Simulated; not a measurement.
# CsFeCl$_{2}$: what the fields show

The calculation's input:

```
crystal:
  lattice:
    - [0.0, 5.3447846329, 5.3447846329]
    - [5.3447846329, 0.0, 5.3447846329]
    - [5.3447846329, 5.3447846329, 0.0]
  atoms:
    - { symbol: Cs, position: [0.5, 0.5, 0.5] }
    - { symbol: Cs, position: [0.25, 0.25, 0.25] }
    - { symbol: Fe, position: [0.75, 0.75, 0.75], spin: -2.86 }
    - { symbol: Fe, position: [0.0, 0.0, 0.0], spin: 2.86 }
    - { symbol: Cl, position: [0.8750003015, 0.3749990955, 0.8750003015] }
    - { symbol: Cl, position: [0.8750003015, 0.8750003015, 0.8750003015] }
    - { symbol: Cl, position: [0.3749990955, 0.8750003015, 0.8750003015] }
    - { symbol: Cl, position: [0.8750003015, 0.8750003015, 0.3749990955] }
basis:
  ecutwfc: 420
kpoints:
  mp_grid: { grid: [6, 6, 6] }
hamiltonian:
  xc: pbe
scf:
  occupations: { method: gaussian, width: 0.1 }
output:
  forces: true
  stress: true
  eigenvalues: true
  populations: true
  write_density: true
  write_potential: true
  elf: true
  volumetric_format: npy
magnetization:
  spin_polarized: true
relax:
  adjacent_minimum: "off"
  f_tol: 0.01
  max_steps: 80
  cell: { stress_tol: 0.05 }
```

Launched as:

```sh
dft run input.yaml --threads 1 --pin off --max-ram 2560MiB --backend cpu --events-out ev --progress --plain --runs-dir out
```

Below, planes, directions and counts refer to the cell of the magnetic structure (a = 10.67 Å, b = 10.67 Å, c = 10.67 Å, α = 90.00°, β = 90.00°, γ = 90.00°).

The fields are those of the relaxed geometry.

Space group Fd-3m; a structure generated by program, which may or may not match a known phase; the SCF solution may not be the lowest one; the program warned that another magnetic order may lie lower; spin-polarised.

Computed with DFT PBE, scalar-relativistic, plane waves, PAW.

The density is the valence pseudo-density of a PAW calculation; it isn't the true density close to the nuclei.

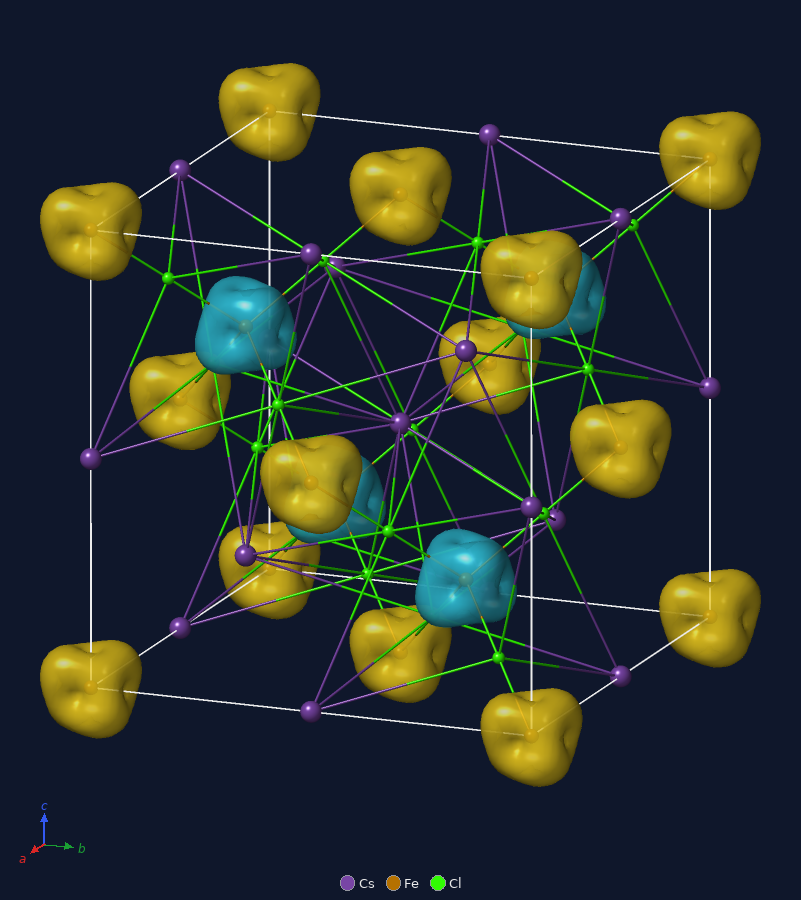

Figure 1. Isosurfaces of the spin density (up minus down) at +0.05 (yellow) and −0.05 e/Å³ (cyan), seen slightly off an axis. Sticks mark near contacts.

Question: Which atoms carry the moments, and with what signs?

Answer: The largest spin moments sit on Fe: +2.6 μB (×4) and −2.6 μB (×4) in one cell of 32 atoms: antiferromagnetic in this solution, which needn't be the ground state, with every nearest magnetic neighbour opposed. The cell of the calculation (8 atoms) carries 0.0 μB of net spin moment.

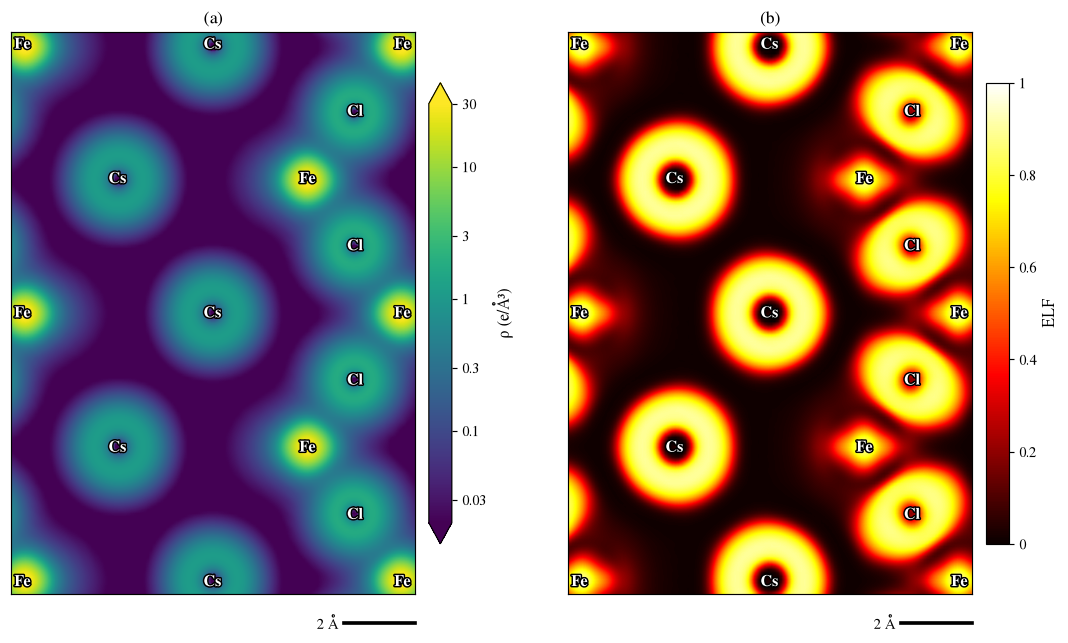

Figure 2. (a) valence electron density; (b) electron localisation function on the (011) plane of the cell of the magnetic structure.

Question: Describe what can be read from this map.

Answer: The plane passes through Cs, Fe and Cl nuclei. Fe–Cl (2.31 Å): ρ at the midpoint is about 0.47 e/Å³; the ELF peaks at about 0.85 in the valence shell of Cl, 0.8 Å from its nucleus, and is about 0.30 at the midpoint. Cs–Cl (4.42 Å): ρ is about 0.01 e/Å³ halfway; the ELF is about 0 at the midpoint: no shared electron pair shows on this line. Between the atoms the lowest density in this plane is 0.007 e/Å³. The features right at Cs and Fe lie inside the PAW spheres, where the map follows smoothed inner orbitals and isn't to be read closely.

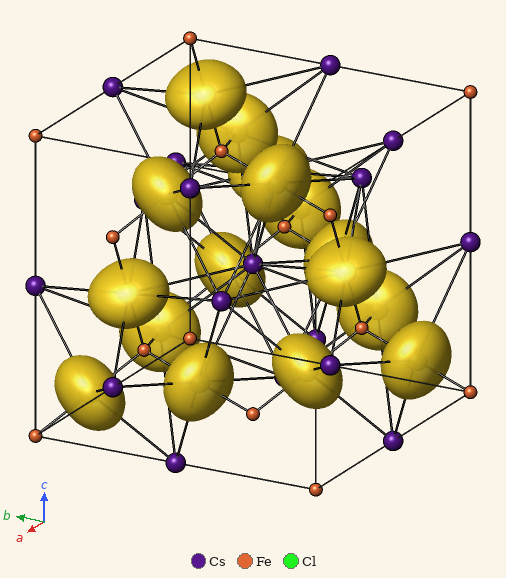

Figure 3. Isosurface of the electron localisation function at 0.65 (yellow), seen at an oblique angle. Core shells and regions of very low density are left out. Sticks mark near contacts.

Question: Identify the bonds, lone pairs and shells in this picture.

Answer: The ELF exceeds this value in 16 regions wrapped around Cl (the valence shell of each), counted in one cell of 32 atoms. Regions shared between cells count once.

Run time: the PBE cell relaxation behind this (8 atoms in its input) took 4.2 min of wall time on one thread of Arm Neoverse V2, with a peak memory of 0.79 GiB. The host was shared with other jobs. The program was a development build.
